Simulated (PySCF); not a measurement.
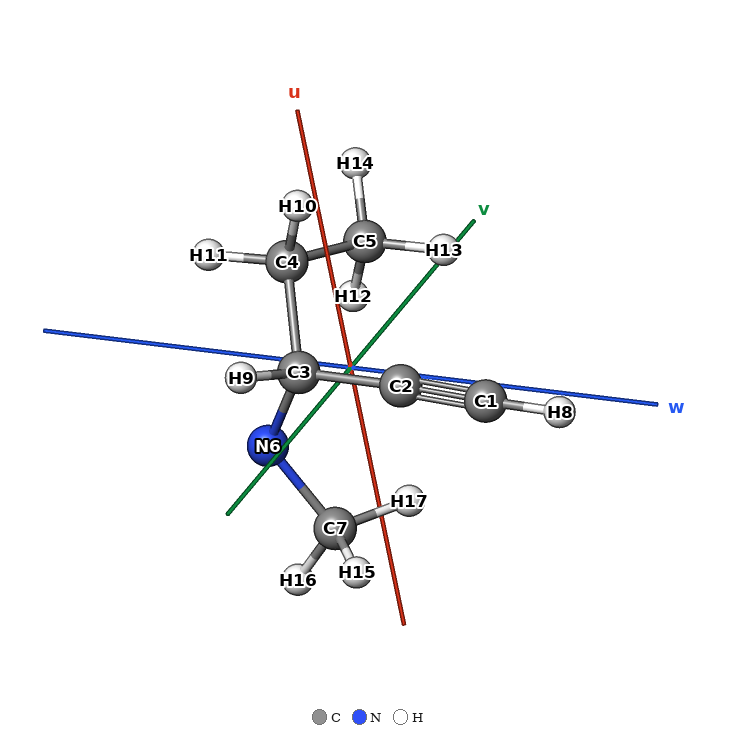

The lines u, v and w are the principal axes of the g tensor. The species is neutral and a spin doublet. The computed structure is the end point of a GFN2-xTB optimisation. No frequency run is at hand to confirm it as a minimum. Properties computed with UKS B3LYP, pcH-1 on C H N, non-relativistic, mean-field spin-orbit, GIAO (PySCF 2.14.0).

### Along which axis does g lie farthest from the free-electron value?

Along u: the shift is 4927 ppm.

Give the principal values and shifts.

```csv
axis,g,shift (ppm)
u,2.00725,4927
v,2.00210,−222
w,2.00402,1698
```

Run time: the PySCF run behind this (17 atoms in its input) took 86 s of wall time on one thread of Intel Xeon at 2.7 GHz, with a peak memory of 1.1 GiB. The host was shared with other jobs.
